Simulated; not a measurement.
## Geometry relaxation of La₂C (part 1 of 2)

The run: geometry relaxation of La₂C (R-3m, 3 atoms in the cell). Method and program: DFT, PBEsol, PAW with the program's default frozen-core files, scalar-relativistic, no spin polarisation.

The structure was built on a prototype by a generator; it need not be a known phase. It belongs to a series of runs on one base structure; here: cell and atoms relaxed, PAW files.

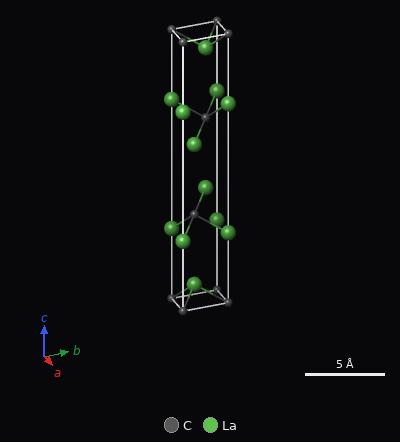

*The structure as given in the input (ball-and-stick view of the cell 3 times as large as that of the calculation, set on its symmetry axes, seen slightly off an axis). An atom can appear more than once, as a periodic image.*

Near neighbours in the periodic cell (some may lie outside the picture): C has 6 La at 2.54 Å; La has 3 C at 2.54 Å.

## Input
```yaml
crystal:
  lattice:
    - [1.9014935085, -1.097827789, 5.8312467593]
    - [0.0, 2.195655578, 5.8312467593]
    - [-1.9014935085, -1.097827789, 5.8312467593]
  atoms:
    - { symbol: C, position: [0.0, 0.0, 0.0] }
    - { symbol: La, position: [0.26, 0.26, 0.26] }
    - { symbol: La, position: [0.74, 0.74, 0.74] }
kpoints:
  mp_grid: { grid: [11, 11, 11] }
scf:
  occupations: { method: fermi_dirac, width: 0.05 }
hamiltonian:
  xc: pbesol
  pseudopotentials: { kind: paw }
output:
  forces: true
  stress: true
relax:
  f_tol: 0.005
  max_steps: 50
  cell: {}
```

Run on 1 thread of Intel Xeon @ 2.50GHz (Skylake/Cascade Lake), 32 GiB of memory available, shared host.

Command:
```bash
dft run input.yaml --threads 1 --pin off --max-ram 3072MiB --backend cpu --events-out ev --progress --plain --runs-dir out
```

## Log
```
basis.fft_grid_basis auto: the FFT boxes are laid along the combinations [[1, 0, -1], [0, 1, -1], [0, 0, 1]] of the cell's own vectors, 3.803, 3.803 and 6.231 Å long. The dense box has 27×27×45 points. Along the cell's own vectors, as sized, it would have 45×45×45, 2.78 times as many. Of the 12 symmetry operations that the crystal satisfies within crystal.symmetry.tolerance (time reversal apart; of a slab, those that keep its plane) the dense box along the cell's own vectors carries 12, and the one as laid loses 8 of those. basis.fft_grid_basis: typed keeps the cell's own vectors: state it where this run's energies or levels are differenced outside the engine with another run's, or held beside a run that keeps those vectors.
Engine: dft, x86_64-unknown-linux-gnu
Pseudopotentials: kind: paw
Pseudopotential: C, paw, valence charge 4, recommended cutoff 420 eV (normal), C.paw
Pseudopotential: La, paw, valence charge 11, recommended cutoff 420 eV (normal), La.paw
Functional definition: PBEsol
  exchange = pbesol_x
  correlation = pbesol_c
Crystal: 3 atoms, lattice volume = 73.037 Å³
Basis set: ecut = 420 eV, 1453 PW (Γ), FFT grids on a1−a3, a2−a3, a3, exchange–correlation on 54×54×90 points (8 copies of the dense FFT grid, shifted against one another)
Bands: 17, of which v1, the nominal top of the filled ones, is band 13 counted from 1 (12 counted from 0)
Symmetry: 12 space group operations
Space group: R-3m (ITA 166), of the structure as read, at distance tolerance 4.2e-5 Å
k-points: 146 of 1331
Non-local potential: C, projectors of the file, l = 0: 2, l = 1: 2, l = 2: 1
Non-local potential: La, projectors of the file, l = 0: 3, l = 1: 2, l = 2: 2, l = 3: 3
PAW form: soft (Blöchl's): semilocal exchange-correlation on the pseudo side does not see the compensation charge
PAW frozen core: C, regenerated for the run's functional, and the local potential with it (the file was generated under x = pbe(κ = 0.804, μ = 0.2195149727645171), c = pbe(β = 0.06672455060314922))
PAW frozen core: La, regenerated for the run's functional, and the local potential with it (the file was generated under x = pbe(κ = 0.804, μ = 0.2195149727645171), c = pbe(β = 0.06672455060314922))
PAW one-centre angular grid: C, 110 points (default); XC on 64 Gauss nodes
PAW one-centre angular grid: La, 590 points (default); XC on 64 Gauss nodes
Initial density: superposition of atomic densities (neutral atoms: chi_scale 0, normalization atom), corrected by the library's trained network
Initial wavefunctions: pseudopotential atomic-orbital guess
Functional: x = pbesol(κ = 0.804, μ = 0.12345679012345678), c = pbesol(β = 0.046)
SCF iter   1: F=—  HF=-12569.260922 eV  |F-HF|=—  |Δ(HF+E_count)|=         —  Δρ=1.21e-2  dr2=1.57e-1  ethr=1.77e-3  ⟨swp⟩=5.8  Hψ=12678  notcnv=0
preconditioner: auto → Kerker (q_TF=auto, 2.297 Å⁻¹)  [metal: Δε(μ)=0.011 eV  Ē_g=11.211 eV  σ=0.050 eV  W_gap=0.05  n_scr=16 (ndim 8)  ℏωp=20.4 eV  f_vac=0.000  D(μ)=3.19/eV (n_scr^D=28)]
SCF iter   2: F=—  HF=-12569.230198 eV  |F-HF|=—  |Δ(HF+E_count)|=   3.07e-2  Δρ=4.15e-3  dr2=2.33e-2  ethr=6.06e-4  ⟨swp⟩=2.5  Hψ=4944  notcnv=0
SCF iter   3: F=—  HF=-12569.227934 eV  |F-HF|=—  |Δ(HF+E_count)|=   2.26e-3  Δρ=2.45e-3  dr2=8.91e-3  ethr=8.96e-5  ⟨swp⟩=2.1  Hψ=2945  notcnv=0
SCF iter   4: F=—  HF=-12569.226770 eV  |F-HF|=—  |Δ(HF+E_count)|=   1.16e-3  Δρ=4.32e-4  dr2=2.29e-4  ethr=3.43e-5  ⟨swp⟩=2.3  Hψ=3324  notcnv=0
SCF iter   5: F=—  HF=-12569.226749 eV  |F-HF|=—  |Δ(HF+E_count)|=   2.12e-5  Δρ=9.69e-5  dr2=1.15e-5  ethr=8.81e-7  ⟨swp⟩=2.3  Hψ=4289  notcnv=0
SCF iter   6: F=—  HF=-12569.226746 eV  |F-HF|=—  |Δ(HF+E_count)|=   3.13e-6  Δρ=1.73e-5  dr2=3.07e-7  ethr=4.42e-8  ⟨swp⟩=1.1  Hψ=2705  notcnv=0
SCF iter   7: F=-12569.226746 eV  HF=-12569.226746 eV  |F-HF|=4.02e-9  |Δ(HF+E_count)|=   3.33e-8  Δρ=3.43e-6  dr2=1.18e-8  ethr=3.85e-10  ⟨swp⟩=4.4  Hψ=8990  notcnv=0
SCF 1 converged in 7 iterations: F = -12569.226746 eV  dr2 = 1.18e-8
  greatest PAW one-centre occupation: 0.973 electrons in one spin orbital (limit 2), on the La atom at site 2 (counted from 0), in its partial waves of l = 0
relax step   1: F+E_penalty+E_count = -12569.22674608 eV  Δ(F+E_penalty+E_count) = +0.000e0 eV  max|allowed force component| = 8.929e-1 eV/Å  Δτ_max = 0.0000 Å  P = +3.735 GPa  Ω = 73.037 Å³  (7 SCF iters, dr2 threshold 1.00e-7 eV, accepted)
Crystal: 3 atoms, lattice volume = 75.379 Å³
Basis set: ecut = 420 eV, 1479 PW (Γ), FFT grids on a1−a3, a2−a3, a3, exchange–correlation on 54×54×90 points (8 copies of the dense FFT grid, shifted against one another)
Initial density: handed on by an earlier stage of this run
Initial wavefunctions: those handed on with the density
SCF iter   1: F=—  HF=-12569.837816 eV  |F-HF|=—  |Δ(HF+E_count)|=         —  Δρ=3.88e-2  dr2=5.00e0  ethr=3.10e-3  ⟨swp⟩=11.5  Hψ=20014  notcnv=0
preconditioner: auto → Kerker (q_TF=auto, 2.285 Å⁻¹)  [metal: Δε(μ)=0.020 eV  Ē_g=10.915 eV  σ=0.050 eV  W_gap=0.10  n_scr=16 (ndim 8)  ℏωp=20.1 eV  f_vac=0.000  D(μ)=3.94/eV (n_scr^D=34)]
SCF iter   2: F=—  HF=-12569.318730 eV  |F-HF|=—  |Δ(HF+E_count)|=   5.19e-1  Δρ=1.26e-2  dr2=3.71e-1  ethr=3.10e-3  ⟨swp⟩=3.0  Hψ=5286  notcnv=0
SCF iter   3: F=—  HF=-12569.258713 eV  |F-HF|=—  |Δ(HF+E_count)|=   6.00e-2  Δρ=5.93e-3  dr2=1.51e-1  ethr=1.43e-3  ⟨swp⟩=4.0  Hψ=3945  notcnv=0
SCF iter   4: F=—  HF=-12569.229660 eV  |F-HF|=—  |Δ(HF+E_count)|=   2.91e-2  Δρ=1.35e-3  dr2=3.53e-3  ethr=5.79e-4  ⟨swp⟩=4.3  Hψ=4449  notcnv=0  defer=2
SCF iter   5: F=—  HF=-12569.229105 eV  |F-HF|=—  |Δ(HF+E_count)|=   5.55e-4  Δρ=4.35e-4  dr2=4.06e-4  ethr=1.36e-5  ⟨swp⟩=2.9  Hψ=5174  notcnv=0  defer=1
SCF iter   6: F=—  HF=-12569.229062 eV  |F-HF|=—  |Δ(HF+E_count)|=   4.27e-5  Δρ=1.04e-4  dr2=1.71e-5  ethr=1.56e-6  ⟨swp⟩=2.0  Hψ=3091  notcnv=0
SCF iter   7: F=—  HF=-12569.229056 eV  |F-HF|=—  |Δ(HF+E_count)|=   6.06e-6  Δρ=2.33e-5  dr2=9.16e-7  ethr=6.57e-8  ⟨swp⟩=2.2  Hψ=3046  notcnv=0
SCF iter   8: F=-12569.229056 eV  HF=-12569.229056 eV  |F-HF|=1.51e-8  |Δ(HF+E_count)|=   7.54e-8  Δρ=3.61e-6  dr2=2.64e-8  ethr=1.15e-9  ⟨swp⟩=5.0  Hψ=10552  notcnv=0
SCF 2 converged in 8 iterations: F = -12569.229056 eV  dr2 = 2.64e-8
  greatest PAW one-centre occupation: 0.974 electrons in one spin orbital (limit 2), on the La atom at site 2 (counted from 0), in its partial waves of l = 0
relax step   2: F+E_penalty+E_count = -12569.22905609 eV  Δ(F+E_penalty+E_count) = -2.310e-3 eV  max|allowed force component| = 1.400e0 eV/Å  Δτ_max = 0.1502 Å  P = -3.177 GPa  Ω = 75.379 Å³  energy of the carried Pulay correction = -9.684e-4 eV  (8 SCF iters, dr2 threshold 3.00e-7 eV, accepted)
Crystal: 3 atoms, lattice volume = 78.737 Å³
Basis set: ecut = 420 eV, 1539 PW (Γ), FFT grids on a1−a3, a2−a3, a3, exchange–correlation on 54×54×90 points (8 copies of the dense FFT grid, shifted against one another)
SCF iter   1: F=—  HF=-12569.802361 eV  |F-HF|=—  |Δ(HF+E_count)|=         —  Δρ=2.30e-2  dr2=1.81e0  ethr=3.10e-3  ⟨swp⟩=12.7  Hψ=23181  notcnv=0
preconditioner: auto → Kerker (q_TF=auto, 2.268 Å⁻¹)  [metal: Δε(μ)=0.034 eV  Ē_g=11.421 eV  σ=0.050 eV  W_gap=0.17  n_scr=16 (ndim 8)  ℏωp=19.6 eV  f_vac=0.000  D(μ)=2.20/eV (n_scr^D=16)]
SCF iter   2: F=—  HF=-12569.583845 eV  |F-HF|=—  |Δ(HF+E_count)|=   2.19e-1  Δρ=9.26e-3  dr2=3.65e-1  ethr=3.10e-3  ⟨swp⟩=2.5  Hψ=4979  notcnv=0
SCF iter   3: F=—  HF=-12569.529284 eV  |F-HF|=—  |Δ(HF+E_count)|=   5.46e-2  Δρ=3.43e-3  dr2=5.75e-2  ethr=1.41e-3  ⟨swp⟩=3.6  Hψ=3529  notcnv=0
SCF iter   4: F=—  HF=-12569.521092 eV  |F-HF|=—  |Δ(HF+E_count)|=   8.19e-3  Δρ=9.65e-4  dr2=6.97e-4  ethr=2.21e-4  ⟨swp⟩=3.3  Hψ=3953  notcnv=0  defer=1
SCF iter   5: F=—  HF=-12569.521064 eV  |F-HF|=—  |Δ(HF+E_count)|=   2.77e-5  Δρ=3.14e-4  dr2=1.61e-4  ethr=2.68e-6  ⟨swp⟩=2.1  Hψ=4889  notcnv=0
SCF iter   6: F=—  HF=-12569.521057 eV  |F-HF|=—  |Δ(HF+E_count)|=   7.44e-6  Δρ=1.23e-4  dr2=2.26e-5  ethr=6.20e-7  ⟨swp⟩=2.0  Hψ=3183  notcnv=0
SCF iter   7: F=—  HF=-12569.521053 eV  |F-HF|=—  |Δ(HF+E_count)|=   3.49e-6  Δρ=2.48e-5  dr2=1.15e-6  ethr=8.67e-8  ⟨swp⟩=2.0  Hψ=3163  notcnv=0
SCF iter   8: F=-12569.521053 eV  HF=-12569.521053 eV  |F-HF|=1.14e-8  |Δ(HF+E_count)|=   1.45e-7  Δρ=4.20e-6  dr2=2.78e-8  ethr=1.15e-9  ⟨swp⟩=5.0  Hψ=10719  notcnv=0
SCF 3 converged in 8 iterations: F = -12569.521053 eV  dr2 = 2.78e-8
relax step   3: F+E_penalty+E_count = -12569.52105303 eV  Δ(F+E_penalty+E_count) = -2.920e-1 eV  max|allowed force component| = 9.063e-2 eV/Å  Δτ_max = 0.1575 Å  P = -0.946 GPa  Ω = 78.737 Å³  energy of the carried Pulay correction = -2.304e-3 eV  (8 SCF iters, dr2 threshold 3.00e-7 eV, accepted)
Crystal: 3 atoms, lattice volume = 79.838 Å³
Basis set: ecut = 420 eV, 1559 PW (Γ), FFT grids on a1−a3, a2−a3, a3, exchange–correlation on 54×54×90 points (8 copies of the dense FFT grid, shifted against one another)
iter 1 solved again at ethr=3.52e-4 eV; its pass at ethr=3.10e-3 eV (dr2=9.15e-2 eV) is discarded
SCF iter   1: F=—  HF=-12569.595034 eV  |F-HF|=—  |Δ(HF+E_count)|=         —  Δρ=6.40e-3  dr2=9.17e-2  ethr=3.52e-4  ⟨swp⟩=1.6  Hψ=27531  notcnv=0
preconditioner: auto → Kerker (q_TF=auto, 2.263 Å⁻¹)  [metal: Δε(μ)=0.025 eV  Ē_g=11.289 eV  σ=0.050 eV  W_gap=0.12  n_scr=16 (ndim 8)  ℏωp=19.5 eV  f_vac=0.000  D(μ)=1.84/eV (n_scr^D=10)]
SCF iter   2: F=—  HF=-12569.582934 eV  |F-HF|=—  |Δ(HF+E_count)|=   1.21e-2  Δρ=2.84e-3  dr2=1.92e-2  ethr=3.52e-4  ⟨swp⟩=2.4  Hψ=3610  notcnv=0  defer=1
SCF iter   3: F=—  HF=-12569.579879 eV  |F-HF|=—  |Δ(HF+E_count)|=   3.05e-3  Δρ=9.48e-4  dr2=3.21e-3  ethr=7.40e-5  ⟨swp⟩=3.5  Hψ=4189  notcnv=0  defer=1
SCF iter   4: F=—  HF=-12569.579517 eV  |F-HF|=—  |Δ(HF+E_count)|=   3.62e-4  Δρ=2.73e-4  dr2=6.36e-5  ethr=1.23e-5  ⟨swp⟩=2.2  Hψ=3423  notcnv=0
SCF iter   5: F=—  HF=-12569.579504 eV  |F-HF|=—  |Δ(HF+E_count)|=   1.32e-5  Δρ=4.79e-5  dr2=2.25e-6  ethr=2.44e-7  ⟨swp⟩=2.1  Hψ=4051  notcnv=0
SCF iter   6: F=-12569.579504 eV  HF=-12569.579504 eV  |F-HF|=4.56e-8  |Δ(HF+E_count)|=   1.84e-7  Δρ=1.36e-5  dr2=2.03e-7  ethr=1.15e-9  ⟨swp⟩=6.0  Hψ=11164  notcnv=0
SCF 4 converged in 6 iterations: F = -12569.579504 eV  dr2 = 2.03e-7
relax step   4: F+E_penalty+E_count = -12569.57950374 eV  Δ(F+E_penalty+E_count) = -5.845e-2 eV  max|allowed force component| = 2.836e-1 eV/Å  Δτ_max = 0.0539 Å  P = -0.100 GPa  Ω = 79.838 Å³  energy of the carried Pulay correction = -2.730e-3 eV  (6 SCF iters, dr2 threshold 3.00e-7 eV, accepted)
Crystal: 3 atoms, lattice volume = 78.686 Å³
Basis set: ecut = 420 eV, 1523 PW (Γ), FFT grids on a1−a3, a2−a3, a3, exchange–correlation on 54×54×90 points (8 copies of the dense FFT grid, shifted against one another)
iter 1 solved again at ethr=1.47e-4 eV; its pass at ethr=3.10e-3 eV (dr2=3.82e-2 eV) is discarded
SCF iter   1: F=—  HF=-12569.601462 eV  |F-HF|=—  |Δ(HF+E_count)|=         —  Δρ=3.19e-3  dr2=3.82e-2  ethr=1.47e-4  ⟨swp⟩=1.6  Hψ=26496  notcnv=0
preconditioner: auto → Kerker (q_TF=auto, 2.268 Å⁻¹)  [metal: Δε(μ)=0.007 eV  Ē_g=11.230 eV  σ=0.050 eV  W_gap=0.03  n_scr=16 (ndim 8)  ℏωp=19.6 eV  f_vac=0.000  D(μ)=1.58/eV (n_scr^D=4)]
SCF iter   2: F=—  HF=-12569.596899 eV  |F-HF|=—  |Δ(HF+E_count)|=   4.56e-3  Δρ=1.64e-3  dr2=1.11e-2  ethr=1.47e-4  ⟨swp⟩=2.2  Hψ=2973  notcnv=0
SCF iter   3: F=—  HF=-12569.595356 eV  |F-HF|=—  |Δ(HF+E_count)|=   1.54e-3  Δρ=3.80e-4  dr2=2.62e-4  ethr=4.26e-5  ⟨swp⟩=4.0  Hψ=4903  notcnv=0  defer=3
SCF iter   4: F=—  HF=-12569.595282 eV  |F-HF|=—  |Δ(HF+E_count)|=   7.40e-5  Δρ=1.57e-4  dr2=2.35e-5  ethr=1.01e-6  ⟨swp⟩=2.0  Hψ=3509  notcnv=0
SCF iter   5: F=—  HF=-12569.595278 eV  |F-HF|=—  |Δ(HF+E_count)|=   4.44e-6  Δρ=4.21e-5  dr2=3.57e-6  ethr=9.03e-8  ⟨swp⟩=2.6  Hψ=4452  notcnv=0
SCF iter   6: F=—  HF=-12569.595277 eV  |F-HF|=—  |Δ(HF+E_count)|=   1.94e-7  Δρ=1.46e-5  dr2=4.91e-7  ethr=1.37e-8  ⟨swp⟩=2.4  Hψ=4025  notcnv=0
SCF iter   7: F=-12569.595277 eV  HF=-12569.595277 eV  |F-HF|=8.87e-9  |Δ(HF+E_count)|=   3.35e-8  Δρ=2.77e-6  dr2=1.78e-8  ethr=1.15e-9  ⟨swp⟩=5.0  Hψ=9770  notcnv=0
SCF 5 converged in 7 iterations: F = -12569.595277 eV  dr2 = 1.78e-8
relax step   5: F+E_penalty+E_count = -12569.59527732 eV  Δ(F+E_penalty+E_count) = -1.577e-2 eV  max|allowed force component| = 3.812e-2 eV/Å  Δτ_max = 0.0147 Å  P = -0.014 GPa  Ω = 78.686 Å³  energy of the carried Pulay correction = -2.285e-3 eV  (7 SCF iters, dr2 threshold 3.00e-7 eV, accepted)
Crystal: 3 atoms, lattice volume = 78.765 Å³
Basis set: ecut = 420 eV, 1535 PW (Γ), FFT grids on a1−a3, a2−a3, a3, exchange–correlation on 54×54×90 points (8 copies of the dense FFT grid, shifted against one another)
iter 1 solved again at ethr=2.12e-6 eV; its pass at ethr=3.10e-3 eV (dr2=5.52e-4 eV) is discarded
SCF iter   1: F=—  HF=-12569.595693 eV  |F-HF|=—  |Δ(HF+E_count)|=         —  Δρ=3.95e-4  dr2=5.71e-4  ethr=2.12e-6  ⟨swp⟩=2.6  Hψ=24338  notcnv=0
preconditioner: auto → Kerker (q_TF=auto, 2.268 Å⁻¹)  [metal: Δε(μ)=0.012 eV  Ē_g=11.258 eV  σ=0.050 eV  W_gap=0.06  n_scr=16 (ndim 8)  ℏωp=19.6 eV  f_vac=0.000  D(μ)=1.60/eV (n_scr^D=4)]
SCF iter   2: F=—  HF=-12569.595628 eV  |F-HF|=—  |Δ(HF+E_count)|=   6.52e-5  Δρ=1.95e-4  dr2=1.39e-4  ethr=2.12e-6  ⟨swp⟩=1.6  Hψ=2786  notcnv=0
SCF iter   3: F=—  HF=-12569.595580 eV  |F-HF|=—  |Δ(HF+E_count)|=   4.78e-5  Δρ=7.40e-5  dr2=1.72e-5  ethr=5.34e-7  ⟨swp⟩=2.5  Hψ=3726  notcnv=0
SCF iter   4: F=—  HF=-12569.595577 eV  |F-HF|=—  |Δ(HF+E_count)|=   2.66e-6  Δρ=2.47e-5  dr2=4.94e-7  ethr=6.61e-8  ⟨swp⟩=2.1  Hψ=3242  notcnv=0
SCF iter   5: F=-12569.595577 eV  HF=-12569.595577 eV  |F-HF|=5.28e-9  |Δ(HF+E_count)|=   9.33e-8  Δρ=4.49e-6  dr2=2.78e-8  ethr=8.82e-10  ⟨swp⟩=5.5  Hψ=10978  notcnv=0
SCF 6 converged in 5 iterations: F = -12569.595577 eV  dr2 = 2.78e-8
relax step   6: F+E_penalty+E_count = -12569.59557704 eV  Δ(F+E_penalty+E_count) = -2.997e-4 eV  max|allowed force component| = 2.349e-3 eV/Å  Δτ_max = 0.0009 Å  P = +0.001 GPa  Ω = 78.765 Å³  energy of the carried Pulay correction = -2.315e-3 eV  (5 SCF iters, dr2 threshold 2.29e-7 eV, accepted)
Basis set: ecut = 420 eV, 1535 PW (Γ), FFT grids on a1−a3, a2−a3, a3, exchange–correlation on 50×50×96 points (8 copies of the dense FFT grid, shifted against one another)
Initial wavefunctions: pseudopotential atomic-orbital guess (no wavefunctions were taken with the density)
iter 1 solved again at ethr=9.06e-7 eV; its pass at ethr=3.10e-3 eV (dr2=2.36e-4 eV) is discarded
SCF iter   1: F=—  HF=-12569.613408 eV  |F-HF|=—  |Δ(HF+E_count)|=         —  Δρ=6.85e-4  dr2=9.28e-5  ethr=9.06e-7  ⟨swp⟩=2.7  Hψ=18905  notcnv=0
preconditioner: auto → Kerker (q_TF=auto, 2.268 Å⁻¹)  [metal: Δε(μ)=0.008 eV  Ē_g=11.254 eV  σ=0.050 eV  W_gap=0.04  n_scr=16 (ndim 8)  ℏωp=19.6 eV  f_vac=0.000  D(μ)=1.60/eV (n_scr^D=4)]
SCF iter   2: F=—  HF=-12569.613476 eV  |F-HF|=—  |Δ(HF+E_count)|=   6.73e-5  Δρ=3.46e-4  dr2=1.33e-5  ethr=3.57e-7  ⟨swp⟩=2.0  Hψ=3090  notcnv=0
SCF iter   3: F=—  HF=-12569.613505 eV  |F-HF|=—  |Δ(HF+E_count)|=   2.90e-5  Δρ=9.79e-5  dr2=1.37e-6  ethr=5.10e-8  ⟨swp⟩=2.9  Hψ=4068  notcnv=0
SCF iter   4: F=—  HF=-12569.613505 eV  |F-HF|=—  |Δ(HF+E_count)|=   8.16e-7  Δρ=6.04e-6  dr2=2.23e-8  ethr=5.25e-9  ⟨swp⟩=2.0  Hψ=3157  notcnv=0
SCF iter   5: F=—  HF=-12569.613505 eV  |F-HF|=—  |Δ(HF+E_count)|=   5.40e-9  Δρ=1.05e-6  dr2=2.00e-9  ethr=8.57e-11  ⟨swp⟩=2.8  Hψ=4572  notcnv=0
SCF iter   6: F=—  HF=-12569.613505 eV  |F-HF|=—  |Δ(HF+E_count)|=  2.89e-10  Δρ=3.17e-7  dr2=1.26e-10  ethr=7.67e-12  ⟨swp⟩=2.6  Hψ=4351  notcnv=0
SCF iter   7: F=-12569.613505 eV  HF=-12569.613505 eV  |F-HF|=1.82e-12  |Δ(HF+E_count)|=  5.46e-12  Δρ=6.50e-8  dr2=4.66e-12  ethr=1.00e-12  ⟨swp⟩=6.0  Hψ=11693  notcnv=0
SCF 7 converged in 7 iterations: F = -12569.613505 eV  dr2 = 4.66e-12
```

Timing: the run behind this (3 atoms in its input) took 1.8 min of wall time on one thread of Intel Xeon Platinum 8259CL (Skylake/Cascade Lake). The machine was shared, so the time is rough. The program was a development build.
